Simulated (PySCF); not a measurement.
**Al(NH2Me)F3 (CH$_{5}$AlF$_{3}$N): what the electrons do**

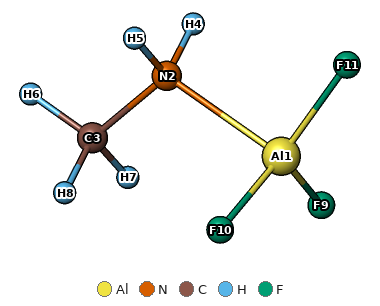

The molecule, with its atoms numbered as below. No frequency check shows the geometry to be a minimum.

Cartesian coordinates (Å):

```
Al1      0.6355   -0.1157   -0.0079
N2      -1.1246    0.8723    0.0849
C3      -2.2761   -0.0292   -0.0039
H4      -1.1591    1.5588   -0.6564
H5      -1.1557    1.3934    0.9687
H6      -3.2252    0.5083    0.0468
H7      -2.2207   -0.5760   -0.9343
H8      -2.2170   -0.7541    0.8153
F9       0.4620   -0.8104   -1.4947
F10      0.4679   -1.0954    1.3058
F11      1.6529    1.1771    0.1102
```

### 1. Bonding charge

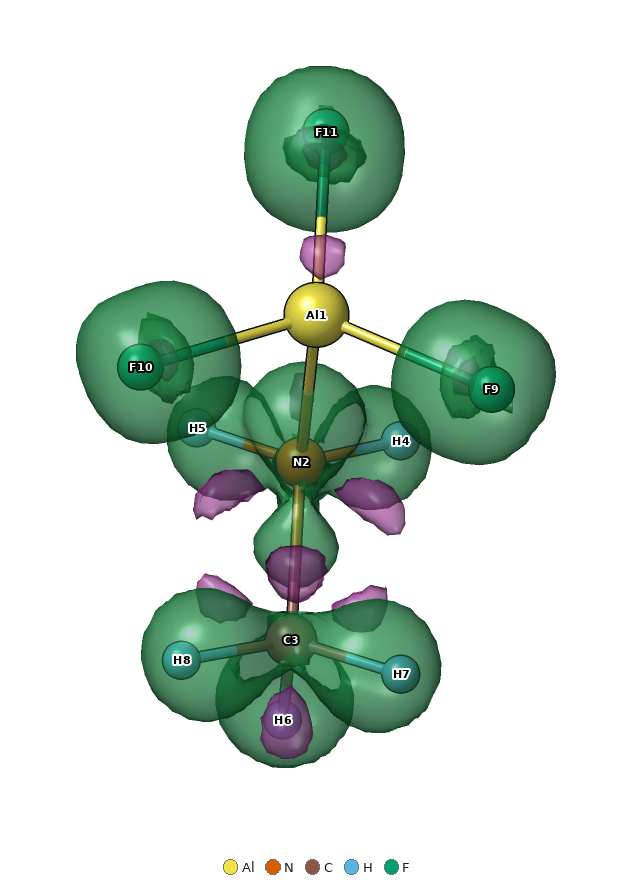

Deformation density (molecule less spherical, spin-averaged free atoms at the same positions), surfaces at ±0.11 e/Å³; green: gain, purple: loss.

PySCF calculation, PBE0/def2-SVP, gas phase; geometry: GFN2-xTB.

How much density has each bond gained at its critical point, relative to the free atoms?

Answer. N2–H4: +0.83 e/Å³ at the bond critical point (bond length 1.01 Å, Mayer order 0.9). N2–H5: +0.79 e/Å³ at the bond critical point (bond length 1.03 Å, Mayer order 0.9). C3–H7: +0.75 e/Å³ at the bond critical point (bond length 1.08 Å, Mayer order 1.0). C3–H8: +0.72 e/Å³ at the bond critical point (bond length 1.09 Å, Mayer order 1.0). C3–H6: +0.71 e/Å³ at the bond critical point (bond length 1.09 Å, Mayer order 1.0). N2–C3: +0.21 e/Å³ at the bond critical point (bond length 1.47 Å, Mayer order 1.0). Al1–F11: +0.01 e/Å³ at the bond critical point (bond length 1.65 Å, Mayer order 1.0); up to 0.6 Å beside the axis the gain reaches +0.24 e/Å³. Al1–F10 and Al1–F9: +0.01 e/Å³ at the bond critical point (bond length 1.65 Å, Mayer order 1.0); up to 0.6 Å beside the axis the gain reaches +0.24 e/Å³. Al1–N2: 0.01 e/Å³ at the bond critical point (bond length 2.02 Å, Mayer order 0.5). In all, 2.5 electrons gather in the regions of gain relative to the promolecule. A small or negative value marks a very polar bond, one between electron-rich atoms, whose free-atom densities already overlap strongly, a long bond to a heavier atom, or a closed-shell contact such as a hydrogen bond.

### 2. Electrostatic potential

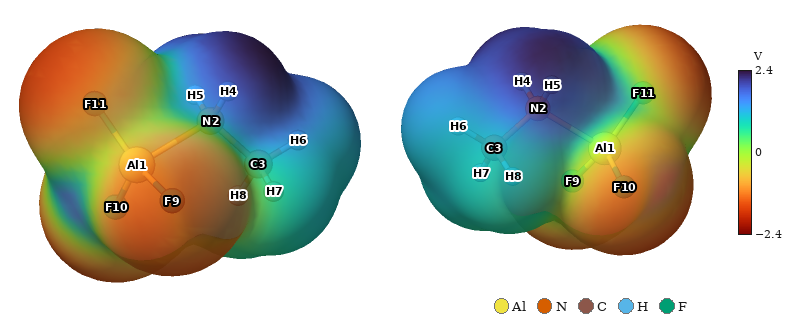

Electrostatic potential on the surface of electron density 0.001 a.u. (back view left, front view right).

Where are the extremes of the potential on the surface?

Answer. Highest: 2.37 V, 1.2 Å from H5, and at like points elsewhere. Further maxima include 1.48 V, 1.8 Å from Al1. Lowest: −1.60 V, 1.6 Å from F11. The surface is sampled at points, so like sites can differ by a few per cent and only the strongest of them is named.

What volume does the surface enclose, and what is the dipole moment?

Answer. About 109 Å³; the dipole moment is 5.9 D.

### 3. Excited states

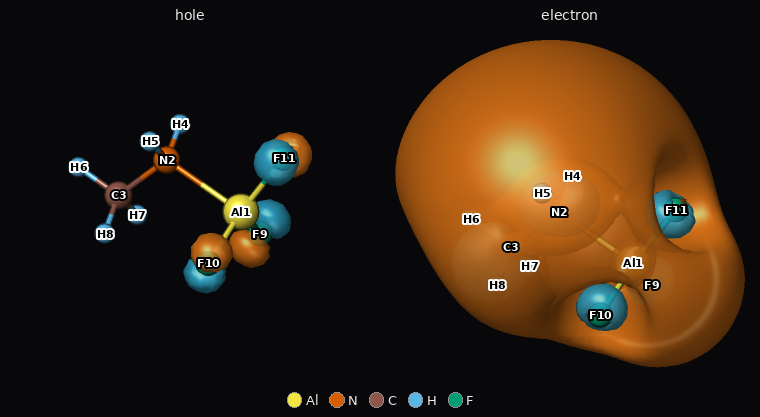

Leading natural transition orbital pair of S₂ (TDA singlet states); the surfaces enclose about 70 % of each orbital's density.

PySCF calculation, PBE0/aug-cc-pVDZ, gas phase; geometry: GFN2-xTB.

Give its energy and the atoms that hole and electron lie on.

Answer. 8.61 eV (144 nm), f = 0.000 (dark), diffuse (Rydberg-like) orbital; the leading pair carries 99 %; hole on F11 (35 %), F9 (31 %) and F10 (28 %), electron on Al1 (23 %), H4 and H5 (17 % each) and N2 (11 %) (atom shares of so diffuse an orbital are rough); their centroids lie 2.4 Å apart. In canonical orbitals it is mainly HOMO−1 → LUMO (93 %). The HOMO–LUMO gap is 9.27 eV.

The PySCF runs shown took 15 s and 12 min on 1 thread of Arm Neoverse V1, on a shared host.
